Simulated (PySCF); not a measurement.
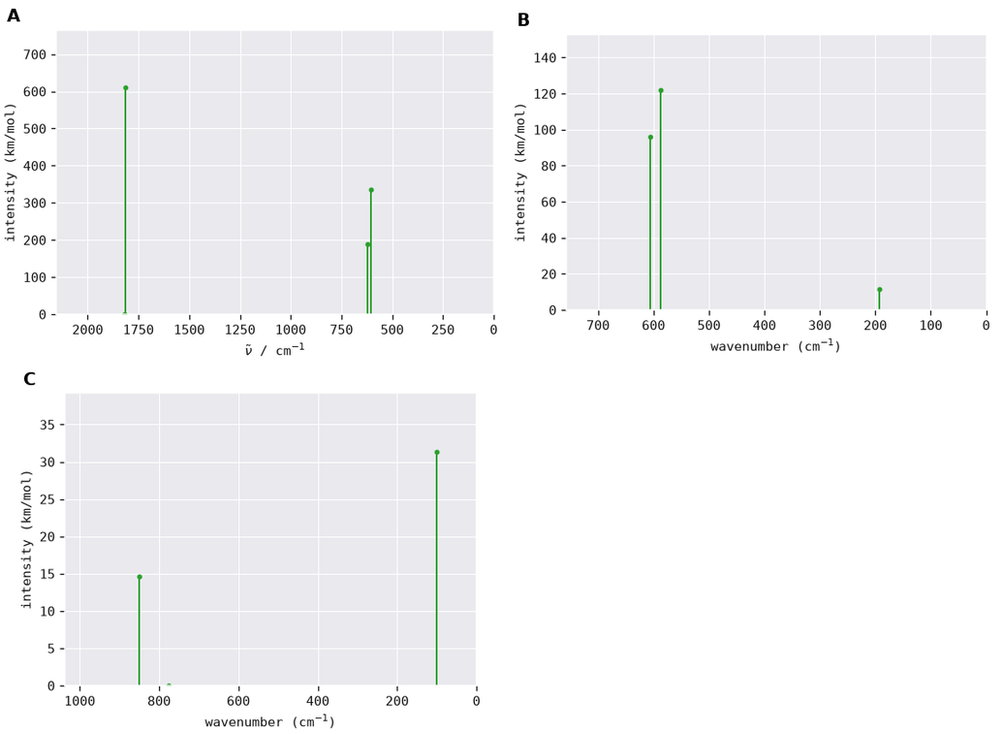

Unscaled harmonic wavenumbers and double-harmonic intensities, PBE0/x2c-TZVP (sfX2C-1e) with PySCF, isolated molecule. Structures are the lowest points that the searches found. Degenerate modes count as one line, with their intensities summed.

> Pair each panel with its molecule.
1. InH₃, singlet
2. SnF₂, singlet
3. BiO₂⁺, singlet

A: 1 (most intense lines at 1815.1, 605.5 and 621.8 cm⁻¹)
B: 2 (most intense lines at 586.5, 605.8 and 192.8 cm⁻¹)
C: 3 (most intense lines at 100.7 and 849.4 cm⁻¹)

Limits of at least one run: spin-orbit coupling is left out, and with Bi it can shift these values.

Timing: 3 of the runs behind this (PySCF; inputs of 3 to 4 atoms) took 24 to 62 s of wall time each, on 2 to 4 threads of Arm Neoverse N1 or Arm Neoverse V1. The hosts were shared with other jobs.
